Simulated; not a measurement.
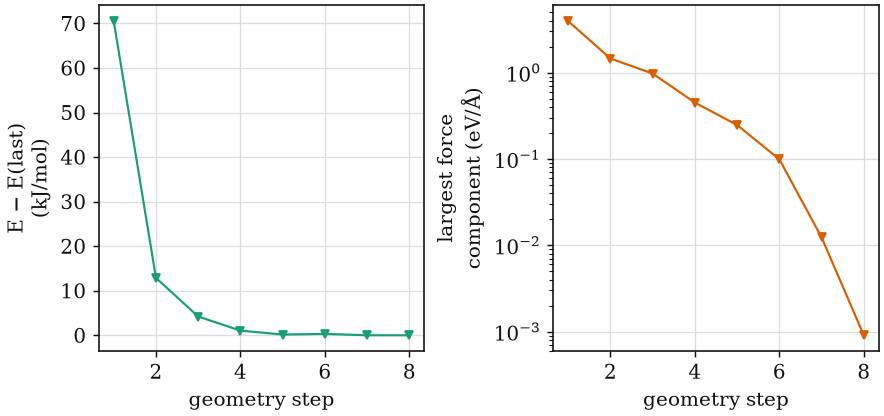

History of a geometry optimisation.

The run: BH$_{3}$S, by the program, RKS PBE0-D4/def2-TZVP.

### How did it end, and what did it gain?

The optimisation met its thresholds at geometry 8, counting the start as the first. The energy fell by about 71 kJ/mol from the first step to the last. The largest force on an atom goes from about 3.9 eV/Å at the start to 9 × 10⁻⁴ eV/Å at the end.

### By which step was nine tenths of the energy gained?

By step 3 of 8.

Cost: the PBE0-D4/def2-TZVP relaxation behind this (5 atoms in its input) took 6.5 s (wall time) on 2 threads of Arm Neoverse V1. The host was shared, so the time is rough. The program was a development build.
